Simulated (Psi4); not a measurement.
**Single-point calculation of GeSiH3ClO (part 1 of 2)**

System: GeSiH3ClO.
Method: PBE0/def2-TZVP, UKS, dispersion D4 (Psi4 1.11).

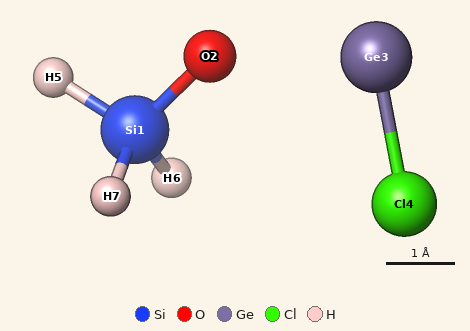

Figure 1. The structure (ball-and-stick view, seen at a tilt; atoms are numbered from 1 in the order of the input). Sticks mark near contacts. Bond lengths as drawn: Cl–Ge 2.21 Å, H–Si 1.48 Å and O–Si 1.66 Å.

## The input (input.in)
```
memory 1.6 GB

molecule system {
  0 1
  Si
  O 1 R2
  Ge 2 R3 1 A3
  Cl 3 R4 2 A4 1 D4
  H 1 R5 2 A5 3 D5
  H 1 R6 5 A6 2 D6
  H 1 R7 5 A7 6 D7

  R2 = 1.655026
  R3 = 2.6514
  A3 = 138.44423
  R4 = 2.209962
  A4 = 99.36205
  D4 = 0.02465
  R5 = 1.483817
  A5 = 107.19438
  D5 = 179.83803
  R6 = 1.484408
  A6 = 109.52771
  D6 = -119.84041
  R7 = 1.484359
  A7 = 109.5245
  D7 = -120.30263
  units angstrom
  symmetry c1
}

set reference uks
set guess_mix true

set reference uhf
set stability_analysis follow
set max_attempts 5
energy('scf/def2-TZVP')
set reference uks
set stability_analysis none
set guess read
set guess_mix false

energy('pbe0-d4/def2-TZVP')
```

Launch command:
```bash
psi4 -i input.in -o input.out -n 1
```

## Log
```
Psi4 1.11 release

   => Loading Basis Set <=

    Name: DEF2-TZVP
    Role: ORBITAL
    Keyword: BASIS

         ---------------------------------------------------------
                                   SCF
                              UHF Reference
                        1 Threads,   1525 MiB Core
         ---------------------------------------------------------

  ==> Geometry <==

    Molecular point group: c1
    Full point group: C1

    Geometry (in Angstrom), charge = 0, multiplicity = 1:

       Center              X                  Y                   Z               Mass
    ------------   -----------------  -----------------  -----------------  -----------------
         SI          -0.000210786752     1.647723299230    -2.438155058488    27.976926534650
         O           -0.000210786752     1.647723299230    -0.783129058488    15.994914619570
         GE          -0.000210786752    -0.111079564121     1.200941113624    73.921177761000
         CL           0.000727326917    -1.981263220485     0.023509904229    34.968852682000
         H           -0.004217929730     3.065218940446    -2.876792653126     1.007825032230
         H            1.215240764309     0.971362538092    -2.956499305376     1.007825032230
         H           -1.211601805447     0.964491669463    -2.956853410895     1.007825032230

  Running in c1 symmetry.

  Rotational constants: A =      0.12832  B =      0.03728  C =      0.02918 [cm^-1]
  Rotational constants: A =   3847.07583  B =   1117.59129  C =    874.91044 [MHz]
  Nuclear repulsion =  361.016032847001838

  Charge       = 0
  Multiplicity = 1
  Electrons    = 74
  Nalpha       = 37
  Nbeta        = 37

  ==> Algorithm <==

  SCF Algorithm Type is DF.
  DIIS enabled.
  MOM disabled.
  Fractional occupation disabled.
  Guess Type is SAD.
  Energy threshold   = 1.00e-06
  Density threshold  = 1.00e-06
  Integral threshold = 1.00e-12

  ==> Primary Basis <==

  Basis Set: DEF2-TZVP
    Blend: DEF2-TZVP
    Number of shells: 65
    Number of basis functions: 171
    Number of Cartesian functions: 193
    Spherical Harmonics?: true
    Max angular momentum: 3

   => Loading Basis Set <=

    Name: (DEF2-TZVP AUX)
    Role: JKFIT
    Keyword: DF_BASIS_SCF

  ==> Integral Setup <==

  DFHelper Memory: AOs need 0.140 GiB; user supplied 1.118 GiB.
  SCF_SUBTYPE=INCORE selected. In-core MEM_DF algorithm will be used.
  Using in-core AOs.

  ==> MemDFJK: Density-Fitted J/K Matrices <==

    J tasked:                   Yes
    K tasked:                   Yes
    wK tasked:                   No
    Memory [MiB]:              1144
    Algorithm:                 Core
    Schwarz Cutoff:           1E-12
    Mask sparsity (%):       9.0489
    Fitting Condition:        1E-10

   => Auxiliary Basis Set <=

  Basis Set: (DEF2-TZVP AUX)
    Blend: DEF2-UNIVERSAL-JKFIT
    Number of shells: 179
    Number of basis functions: 653
    Number of Cartesian functions: 834
    Spherical Harmonics?: true
    Max angular momentum: 5

  Minimum eigenvalue in the overlap matrix is 2.8792119997E-03.
  Reciprocal condition number of the overlap matrix is 5.8029356253E-04.
    Using symmetric orthogonalization.

  ==> Pre-Iterations <==

  SCF Guess: Superposition of Atomic Densities via on-the-fly atomic UHF (no occupation information).

   -------------------------
    Irrep   Nso     Nmo
   -------------------------
     A        171     171
   -------------------------
    Total     171     171
   -------------------------

  ==> Iterations <==

                           Total Energy        Delta E     RMS |[F,P]|

   @DF-UHF iter SAD: -2894.98095243238004   -2.89498e+03   0.00000e+00
  Mixing beta HOMO/LUMO orbitals (37,38)
   @DF-UHF iter   1: -2899.27647388518153   -4.29552e+00   1.55314e-02 ADIIS/DIIS
   @DF-UHF iter   2: -2899.28725997956508   -1.07861e-02   1.37538e-02 ADIIS/DIIS
   @DF-UHF iter   3: -2899.64901340583310   -3.61753e-01   1.06752e-02 ADIIS/DIIS
   @DF-UHF iter   4: -2900.44462605792523   -7.95613e-01   1.10860e-03 ADIIS/DIIS
   @DF-UHF iter   5: -2900.45792746032703   -1.33014e-02   5.65995e-04 ADIIS/DIIS
   @DF-UHF iter   6: -2900.46474985812847   -6.82240e-03   1.83361e-04 ADIIS/DIIS
   @DF-UHF iter   7: -2900.46724586339496   -2.49601e-03   1.14295e-04 ADIIS/DIIS
   @DF-UHF iter   8: -2900.46866417328056   -1.41831e-03   8.39719e-05 DIIS
   @DF-UHF iter   9: -2900.46981872796277   -1.15455e-03   4.54571e-05 DIIS
   @DF-UHF iter  10: -2900.47005177331175   -2.33045e-04   1.89734e-05 DIIS
   @DF-UHF iter  11: -2900.47007843352139   -2.66602e-05   8.16513e-06 DIIS
   @DF-UHF iter  12: -2900.47008372319578   -5.28967e-06   4.18896e-06 DIIS
   @DF-UHF iter  13: -2900.47008579842895   -2.07523e-06   2.80584e-06 DIIS
   @DF-UHF iter  14: -2900.47008693008229   -1.13165e-06   2.30030e-06 DIIS
   @DF-UHF iter  15: -2900.47008800973890   -1.07966e-06   2.04140e-06 DIIS
   @DF-UHF iter  16: -2900.47008956439277   -1.55465e-06   1.65845e-06 DIIS
   @DF-UHF iter  17: -2900.47009125590603   -1.69151e-06   1.12107e-06 DIIS
   @DF-UHF iter  18: -2900.47009204954611   -7.93640e-07   7.90514e-07 DIIS
  Energy and wave function converged.

    Wavefunction stable under totally symmetric rotations.
    Lowest totally symmetric eigenvalue: 0.018893
    Lowest UHF->UHF stability eigenvalues:
       A 0.018893

    Stability analysis over.

  ==> Post-Iterations <==

   @Spin Contamination Metric:   8.144187348E-06
   @S^2 Expected:                0.000000000E+00
   @S^2 Observed:                8.144187348E-06
   @S   Expected:                0.000000000E+00
   @S   Observed:                0.000000000E+00

    Orbital Energies [Eh]
    ---------------------

    Alpha Occupied:

       1A   -405.385780     2A   -104.872466     3A    -68.730940
       4A    -52.288717     5A    -46.375356     6A    -46.374987
       7A    -46.374014     8A    -20.464076     9A    -10.600190
      10A     -8.066426    11A     -8.065668    12A     -8.065532
      13A     -7.329382    14A     -6.076003    15A     -5.301993
      16A     -5.299313    17A     -5.296699    18A     -4.183052
      19A     -4.183004    20A     -4.182410    21A     -1.776345
      22A     -1.775763    23A     -1.772008    24A     -1.770868
      25A     -1.769125    26A     -1.171236    27A     -1.123746
      28A     -0.692388    29A     -0.647030    30A     -0.514225
      31A     -0.510323    32A     -0.498178    33A     -0.467701
      34A     -0.463050    35A     -0.444003    36A     -0.376242
      37A     -0.367551

    Alpha Virtual:

      38A     -0.049051    39A     -0.002131    40A      0.067951
      41A      0.165245    42A      0.211319    43A      0.216820
      44A      0.225279    45A      0.256993    46A      0.263631
      47A      0.285502    48A      0.299738    49A      0.312591
      50A      0.325317    51A      0.332618    52A      0.347065
      53A      0.377768    54A      0.385043    55A      0.401105
      56A      0.439359    57A      0.456428    58A      0.461932
      59A      0.488968    60A      0.494353    61A      0.516248
      62A      0.526803    63A      0.533096    64A      0.591445
      65A      0.608684    66A      0.618264    67A      0.634728
      68A      0.692259    69A      0.704029    70A      0.738123
      71A      0.769379    72A      0.782576    73A      0.785868
      74A      0.809422    75A      0.888583    76A      0.942514
      77A      0.994362    78A      1.018246    79A      1.021385
      80A      1.051133    81A      1.065510    82A      1.146609
      83A      1.163372    84A      1.167690    85A      1.183776
      86A      1.196827    87A      1.218458    88A      1.246118
      89A      1.250144    90A      1.263300    91A      1.281219
      92A      1.301890    93A      1.316201    94A      1.331209
      95A      1.340223    96A      1.359920    97A      1.390340
      98A      1.402608    99A      1.484439   100A      1.484730
     101A      1.568431   102A      1.604169   103A      1.636944
     104A      1.665964   105A      1.863796   106A      1.930062
     107A      1.957716   108A      2.075280   109A      2.086904
     110A      2.153720   111A      2.166917   112A      2.172953
     113A      2.178196   114A      2.181478   115A      2.263903
     116A      2.305156   117A      2.330153   118A      2.366858
     119A      2.373608   120A      2.374011   121A      2.392610
     122A      2.395415   123A      2.409757   124A      2.422702
     125A      2.502471   126A      2.518488   127A      2.527496
     128A      2.549863   129A      2.557378   130A      2.581742
     131A      2.671233   132A      2.733471   133A      2.733792
     134A      2.826758   135A      2.856683   136A      2.910563
     137A      2.963164   138A      2.990814   139A      3.006620
     140A      3.037932   141A      3.188777   142A      3.193635
     143A      3.263248   144A      3.311949   145A      3.500905
     146A      3.916726   147A      4.105540   148A      4.188039
     149A      4.602848   150A      5.548223   151A      5.689711
     152A      5.696109   153A      5.730171   154A      5.734746
     155A      5.759374   156A      5.786222   157A      5.803546
     158A      6.805953   159A      6.824801   160A      6.915067
     161A      6.938280   162A      7.146570   163A      7.176664
     164A      7.202209   165A      7.455359   166A     11.440920
     167A     11.461633   168A     11.668896   169A     11.685658
     170A     25.619396   171A     45.054594

    Beta Occupied:

       1A   -405.385781     2A   -104.872470     3A    -68.730941
       4A    -52.288716     5A    -46.375356     6A    -46.374994
       7A    -46.374014     8A    -20.463958     9A    -10.600194
      10A     -8.066434    11A     -8.065671    12A     -8.065542
      13A     -7.329381    14A     -6.076004    15A     -5.301990
      16A     -5.299333    17A     -5.296699    18A     -4.183054
      19A     -4.183003    20A     -4.182411    21A     -1.776346
      22A     -1.775767    23A     -1.772006    24A     -1.770874
      25A     -1.769130    26A     -1.170880    27A     -1.123773
      28A     -0.692459    29A     -0.646978    30A     -0.514250
      31A     -0.510329    32A     -0.498110    33A     -0.467657
      34A     -0.462938    35A     -0.443803    36A     -0.376130
      37A     -0.367090

    Beta Virtual:

      38A     -0.049059    39A     -0.002198    40A      0.067946
      41A      0.165244    42A      0.211338    43A      0.216826
      44A      0.225282    45A      0.256972    46A      0.263562
      47A      0.285510    48A      0.299672    49A      0.312586
      50A      0.325316    51A      0.332621    52A      0.347051
      53A      0.377779    54A      0.384959    55A      0.401107
      56A      0.439378    57A      0.456456    58A      0.461925
      59A      0.488965    60A      0.494352    61A      0.516246
      62A      0.526791    63A      0.533100    64A      0.591420
      65A      0.608671    66A      0.618247    67A      0.634736
      68A      0.692253    69A      0.704030    70A      0.738132
      71A      0.769377    72A      0.782565    73A      0.785879
      74A      0.809442    75A      0.888597    76A      0.942546
      77A      0.994365    78A      1.018197    79A      1.021401
      80A      1.051101    81A      1.065535    82A      1.146608
      83A      1.163358    84A      1.167656    85A      1.183749
      86A      1.196813    87A      1.218480    88A      1.246113
      89A      1.250125    90A      1.263302    91A      1.281217
      92A      1.301893    93A      1.316205    94A      1.331200
      95A      1.340232    96A      1.359930    97A      1.390337
      98A      1.402585    99A      1.484436   100A      1.484724
     101A      1.568429   102A      1.604192   103A      1.636943
     104A      1.665972   105A      1.863799   106A      1.930151
     107A      1.957787   108A      2.075274   109A      2.086897
     110A      2.153715   111A      2.166917   112A      2.172956
     113A      2.178188   114A      2.181473   115A      2.263911
     116A      2.305172   117A      2.330221   118A      2.366857
     119A      2.373601   120A      2.374005   121A      2.392603
     122A      2.395417   123A      2.409791   124A      2.422740
     125A      2.502498   126A      2.518485   127A      2.527528
     128A      2.549852   129A      2.557375   130A      2.581729
     131A      2.671250   132A      2.733489   133A      2.733794
     134A      2.826759   135A      2.856660   136A      2.910551
     137A      2.963173   138A      2.990809   139A      3.006624
     140A      3.037932   141A      3.188773   142A      3.193653
     143A      3.263332   144A      3.312089   145A      3.501137
     146A      3.916818   147A      4.105543   148A      4.187992
     149A      4.602872   150A      5.548218   151A      5.689812
     152A      5.696206   153A      5.730257   154A      5.734824
     155A      5.759433   156A      5.786302   157A      5.803664
     158A      6.805965   159A      6.824809   160A      6.915253
     161A      6.938464   162A      7.146625   163A      7.176789
     164A      7.202426   165A      7.455480   166A     11.440918
     167A     11.461624   168A     11.668896   169A     11.685652
     170A     25.619391   171A     45.054663

    Final Occupation by Irrep:
              A
    DOCC [    37 ]
    SOCC [     0 ]
    NA   [    37 ]
    NB   [    37 ]

  @DF-UHF Final Energy: -2900.47009204954611

   => Energetics <=

    Nuclear Repulsion Energy =            361.0160328470018385
    One-Electron Energy =               -4755.6618332489306340
    Two-Electron Energy =                1494.1757083523827987
    Total Energy =                      -2900.4700920495461105

  UHF NO Occupations:
  HONO-2 :   35  A 2.0000000
  HONO-1 :   36  A 1.9999998
  HONO-0 :   37  A 1.9999962
  LUNO+0 :   38  A 0.0000038
  LUNO+1 :   39  A 0.0000002
  LUNO+2 :   40  A 0.0000000
  LUNO+3 :   41  A 0.0000000

Computation Completed

Properties will be evaluated at   0.000000,   0.000000,   0.000000 [a0]

Properties computed using the SCF density matrix

 Multipole Moments:

 ------------------------------------------------------------------------------------
     Multipole            Electronic (a.u.)      Nuclear  (a.u.)        Total (a.u.)
 ------------------------------------------------------------------------------------

 L = 1.  Multiply by 2.5417464519 to convert [e a0] to [Debye]
 Dipole X            :         -0.0011044            0.0007618           -0.0003426
 Dipole Y            :         -9.0306995            7.5871841           -1.4435154
 Dipole Z            :         22.1435489          -19.5767400            2.5668089
 Magnitude           :                                                    2.9448676

 ------------------------------------------------------------------------------------

	total time  =         30 seconds =       0.50 minutes

   => Loading Basis Set <=

    Name: DEF2-TZVP
    Role: ORBITAL
    Keyword: BASIS

   => PBE0-D4(BJ,EEQ)ATM: Empirical Dispersion <=

        a1 =       0.400856
        a2 =       5.029288
       alp =      16.000000
        s6 =       1.000000
        s8 =       1.200655
        s9 =       1.000000
        ga =       3.000000
        gc =       2.000000
        wf =       6.000000
```

Cost: the Psi4 run behind this (7 atoms in its input) took 50 s of wall time on one thread of AMD EPYC 7R43 (Zen 3). The host was shared, so the time is rough.
